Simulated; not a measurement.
## Single-point calculation, with input and output: SiC

The run: single-point calculation of SiC (2 atoms in the cell). Method and program: DFT, PBE, plane waves, PAW, no spin polarisation.

The structure was made by a generator, so it may or may not be a known phase. Figures and captions count atoms from 1; the log counts them from 0 in places.

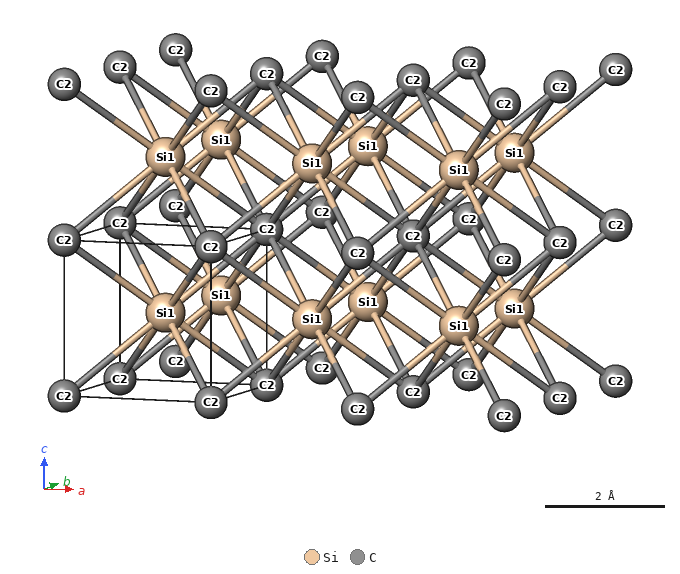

**Figure 1.** The structure as given in the input (ball-and-stick view of the cell of the calculation, repeated 3 × 2 × 2, seen slightly off an axis; atoms are numbered from 1 in the order of the input). An atom can appear more than once, as a periodic image. Near neighbours in the periodic cell (some may lie outside the picture): Si has 8 C at 2.29 Å; C has 8 Si at 2.29 Å.

Input:
```yaml
crystal:
  lattice:
    - [2.6415596723, 0.0, 0.0]
    - [0.0, 2.6415596723, 0.0]
    - [0.0, 0.0, 2.6415596723]
  atoms:
    - { symbol: Si, position: [0.5, 0.5, 0.5] }
    - { symbol: C, position: [0.0, 0.0, 0.0] }
basis:
  ecutwfc: 420
kpoints:
  mp_grid: { grid: [20, 20, 20] }
hamiltonian:
  xc: pbe
scf:
  occupations: { method: gaussian, width: 0.1 }
  n_extra_bands: 16
  mixing: { preconditioner: kerker }
output:
  forces: true
  eigenvalues: true
  stress: true
```

Run on 1 thread of Intel Xeon (Sapphire Rapids), 16 GiB of memory available, shared host.

Launched with:
```bash
dft run input.yaml --threads 1 --pin off --max-ram 2560MiB --backend cpu --events-out ev --progress --plain --runs-dir out
```

What the program printed:
```
scf.n_extra_bands = 16 over 4 filled bands (N_el = 8.0): the run solves 20 bands
Engine: dft, x86_64-unknown-linux-gnu
Pseudopotentials: kind: paw
Pseudopotential: Si, paw, valence charge 4, recommended cutoff 420 eV (normal), Si.paw
Pseudopotential: C, paw, valence charge 4, recommended cutoff 420 eV (normal), C.paw
Functional definition: PBE
  parameter kappa = 0.804
  parameter beta = 0.06672455060314922
  exchange = pbe_x(kappa = kappa, mu = beta*pi^2/3)
  correlation = pbe_c(beta = beta)
Crystal: 2 atoms, lattice volume = 18.432 Å³
Basis set: ecut = 420 eV, 365 PW (Γ), exchange–correlation on 36×36×36 points (8 copies of the dense FFT grid, shifted against one another)
Bands: 20, of which v1, the nominal top of the filled ones, is band 4 counted from 1 (3 counted from 0)
Symmetry: 48 space group operations
Space group: Pm-3m (ITA 221), of the structure as read, at distance tolerance 2.6e-5 Å
k-points: 286 of 8000
Non-local potential: Si, projectors of the file, l = 0: 2, l = 1: 2, l = 2: 2
Non-local potential: C, projectors of the file, l = 0: 2, l = 1: 2, l = 2: 1
PAW form: soft (Blöchl's): semilocal exchange-correlation on the pseudo side does not see the compensation charge
PAW one-centre angular grid: Si, 110 points (default); XC on 64 Gauss nodes
PAW one-centre angular grid: C, 110 points (default); XC on 64 Gauss nodes
Initial density: superposition of atomic densities (neutral atoms: chi_scale 0, normalization atom), corrected by the library's trained network
Initial wavefunctions: pseudopotential atomic-orbital guess
Functional: x = pbe(κ = 0.804, μ = 0.2195149727645171), c = pbe(β = 0.06672455060314922)
SCF iter   1: F=—  HF=-883.026423 eV  |F-HF|=—  |Δ(HF+E_count)|=         —  Δρ=1.37e-2  dr2=4.62e-2  ethr=1.77e-3  ⟨swp⟩=5.2  Hψ=31189  notcnv=0  defer=621
SCF iter   2: F=—  HF=-883.014281 eV  |F-HF|=—  |Δ(HF+E_count)|=   1.21e-2  Δρ=3.73e-3  dr2=3.41e-3  ethr=5.77e-4  ⟨swp⟩=1.0  Hψ=8032  notcnv=0  defer=1451
SCF iter   3: F=—  HF=-883.013512 eV  |F-HF|=—  |Δ(HF+E_count)|=   7.70e-4  Δρ=1.08e-3  dr2=1.03e-4  ethr=4.26e-5  ⟨swp⟩=1.3  Hψ=3221  notcnv=0  defer=1451
SCF iter   4: F=—  HF=-883.013512 eV  |F-HF|=—  |Δ(HF+E_count)|=   3.55e-7  Δρ=2.32e-4  dr2=1.27e-5  ethr=1.29e-6  ⟨swp⟩=2.0  Hψ=4156  notcnv=0  defer=1451
SCF iter   5: F=—  HF=-883.013546 eV  |F-HF|=—  |Δ(HF+E_count)|=   3.37e-5  Δρ=2.04e-5  dr2=4.63e-8  ethr=1.59e-7  ⟨swp⟩=1.4  Hψ=3268  notcnv=0  defer=1451
SCF iter   6: F=-883.013546 eV  HF=-883.013546 eV  |F-HF|=1.37e-9  |Δ(HF+E_count)|=   4.67e-9  Δρ=4.18e-6  dr2=2.80e-9  ethr=5.79e-10  ⟨swp⟩=6.6  Hψ=30945  notcnv=0
SCF 1 converged in 6 iterations: F = -883.013546 eV  dr2 = 2.80e-9
  greatest PAW one-centre occupation: 0.704 electrons in one spin orbital (limit 2), on the C atom at site 1 (counted from 0), in its partial waves of l = 0
```

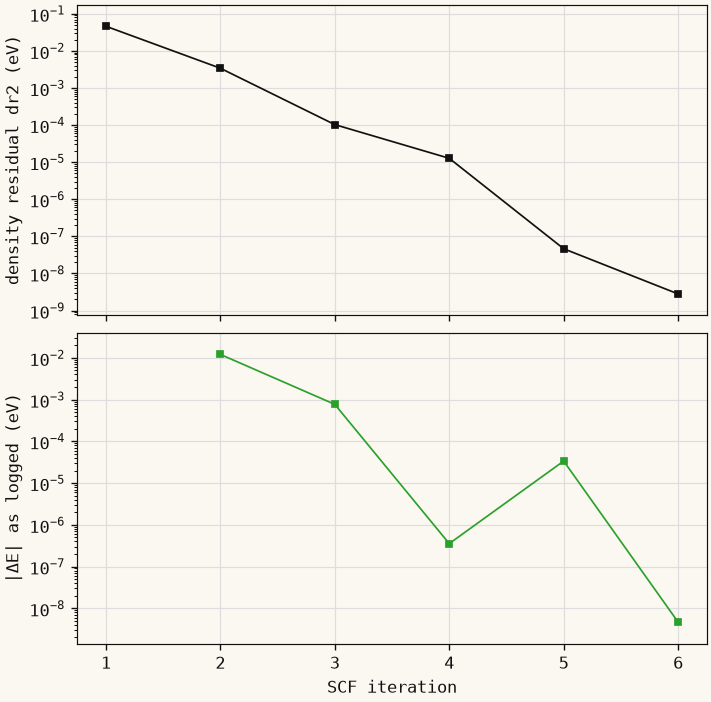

**Figure 2.** Convergence of the self-consistent field: density residual dr2 and size of the energy change against the SCF iteration. The residual falls at every step.

```
SCF converged after 6 iterations
Free energy (F): -883.013546 eV
Harris-Foulkes:  -883.013546 eV  (|F-HF|=1.37e-9)
Internal energy: -883.009556 eV  (E = F + TS)
E sigma→0 (E₀):  -883.011551 eV
Entropy (-TS):   -0.003989 eV (-1.995 meV/atom)
Fermi energy:    12.722714 eV
--- Per-component energies (eV) ---
  E_band       = 48.452265
  E_kinetic    = 127.995434
  E_local      = -45.404566  (includes V_loc(G=0)·N_el)
  E_nonlocal   = 51.851597
  E_hartree    = 14.486810
  E_xc         = -104.316132
  E_vxc        = -107.856395  (∫ρ·V_xc dr)
  E_paw        = -610.212220  (= ΣΔE_a)
  E_vpaw       = -7.107076  (= ΣTr[D̂ρ^β])
  E_aug_tail   = 0.000010  (compensation charges beyond the density's cutoff)
  E_ewald      = -317.410488
  E_smearing   = -0.003989  (= −TS)
  E_closure    = 0.000000  (closes the sum)
  Σ components = -883.013546   (vs F -883.013546, Δ=0.00e0)
--- Forces (eV/Å), atoms counted from 1 ---
  atom   1  Si     0.00000000     0.00000000     0.00000000
  atom   2  C     -0.00000000     0.00000000    -0.00000000
  max |Σ_I F_I| component: 4.11e-31 eV/Å
--- Stress (GPa, compression-positive) ---
        0.014299       0.000000       0.000000
       -0.000000       0.014299       0.000000
        0.000000       0.000000       0.014299
  P = ⅓ Tr σ = 0.0143 GPa (0.143 kbar)
--- Band table (eV; the first three rows and the last of 286) ---
  k-point 0: bands = ["-4.7945", "11.6113", "11.6113", "11.6113", "14.2140", "17.6885", "17.6885", "25.4467", "25.4467", "25.4467", "32.7558", "32.7558", "32.7558", "38.4115", "38.4115", "40.8455", "40.8455", "40.8455", "46.1488", "52.5116"]
  k-point 1: bands = ["-4.7463", "11.0688", "11.6463", "11.6463", "14.4535", "17.7367", "18.0367", "25.3231", "25.3231", "25.4063", "32.6660", "32.6660", "32.7973", "37.2707", "38.5351", "41.1467", "41.1467", "42.0893", "46.2019", "51.2102"]
  k-point 2: bands = ["-4.6019", "9.9125", "11.7503", "11.7503", "14.8265", "17.8811", "18.9218", "24.9631", "24.9631", "25.3296", "32.4595", "32.4595", "32.9205", "35.5050", "38.8914", "41.9514", "41.9514", "44.1639", "46.3564", "50.0064"]
  k-point 285: bands = ["5.6930", "8.3449", "8.3449", "8.3449", "11.1838", "11.1838", "11.1838", "13.4217", "32.1673", "32.1673", "32.1673", "40.8329", "40.8329", "50.9375", "50.9375", "50.9375", "51.0092", "51.0092", "51.0092", "52.9812"]
```

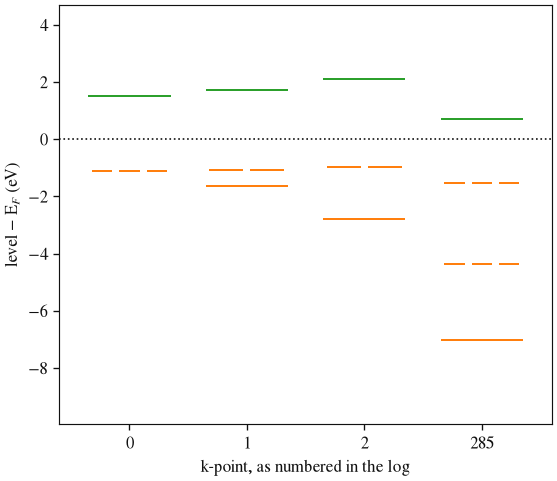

**Figure 3.** Kohn–Sham levels near the Fermi level (dotted) at the few k-points that the log prints; levels within 0.02 eV of each other stand side by side. The system is metallic on the full mesh.

Results in brief:

| quantity | value |
| --- | --- |
| outcome | converged |
| space group (tolerance 0.01 Å) | Pm-3m (221) |
| electrons treated | 8 |
| free energy | −883.0135 eV |
| Fermi energy | 12.723 eV |
| gap on the k-point mesh | none (metallic) |
| pressure | 0.01 GPa |
| largest force (length of the vector) | under 0.001 eV/Å |
| wall time | 6.8 s |
| peak memory | 0.39 GiB |

Notes:

Settings chosen away from the usual ones: scf.n_extra_bands set to 16; scf.mixing.preconditioner set to kerker.
